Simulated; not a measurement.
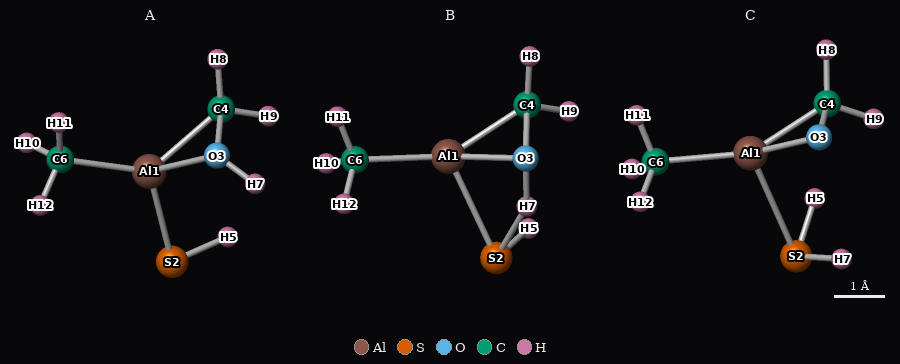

3 geometries from one relaxation of C2H7AlOS (started from a transition state, displaced along its imaginary mode), in shuffled order. A ball-and-stick model, seen at a tilt.

Theory: RKS PBE0-D4/def2-TZVP. Settings: force threshold 0.005 eV/Å; at most 200 steps.

**Put them in the order of the run, from the start to the converged end.**

C, B, A. They are steps 0, 18, 36, at +1.656 eV, +1.018 eV relative to the last. The atom that moves furthest after the best rigid fit is H7 (1.93 Å). By element the largest moves are H 1.93 Å, S 0.67 Å, Al 0.64 Å, O 0.39 Å, C 0.16 Å. Among the contacts that change: S2–H7 1.347 → 3.463 Å, O3–H7 2.792 → 0.962 Å, Al1–S2 2.596 → 2.214 Å, Al1–O3 1.731 → 1.976 Å. New bonds form, among them: O3–H7 (2.79 → 0.96 Å). Bonds break, among them: S2–H7 (1.35 → 3.46 Å). Among the angles between lasting bonds that change: Al1–S2–H5 60.3° → 94.2°, O3–Al1–C6 139.5° → 112.2°, C4–Al1–C6 152.0° → 125.5°. Over 32 accepted moves (36 points after the start) the energy falls by 1.656 eV. Largest force component: 2.1 eV/Å at the start, 0.0029 eV/Å at the end. The line search rejected the trial steps at points 4, 20, 30, 32 of the run, counted from 0. Cost: 72 s on 8 threads of Arm Neoverse V2, on a shared host.
